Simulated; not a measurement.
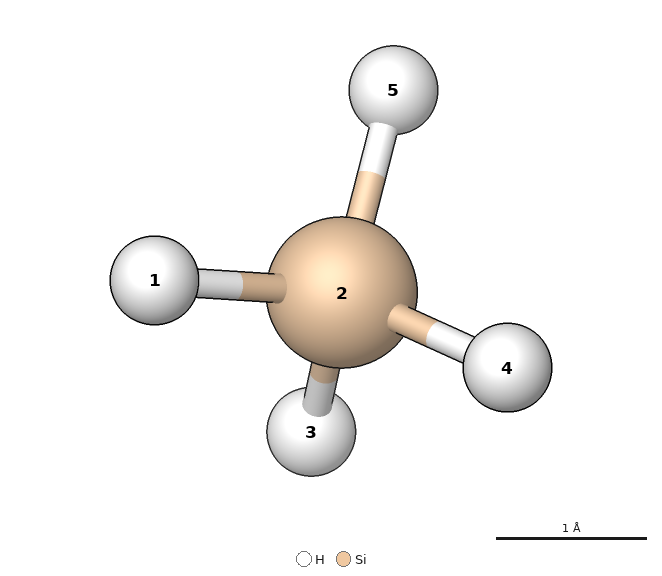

Orthographic view with a scale bar. The computed structure is the end point of a PBE0-D4/def2-TZVP optimisation.

Write Cartesian coordinates in Å in the frame of the picture: x to the right, y up, z towards the viewer, origin at the mean of the atomic positions.

```xyz
5
SiH4
H   -1.25   0.08   0.80
Si   0.00   0.00   0.00
H   -0.20  -0.93  -1.14
H    1.11  -0.50   0.86
H    0.35   1.35  -0.52
```

Cost: the PBE0-D4/def2-TZVP relaxation behind this (5 atoms in its input) took 0.91 s (wall time) on 4 threads of AMD EPYC 7R13. The host was shared with other jobs. The program was a development build.
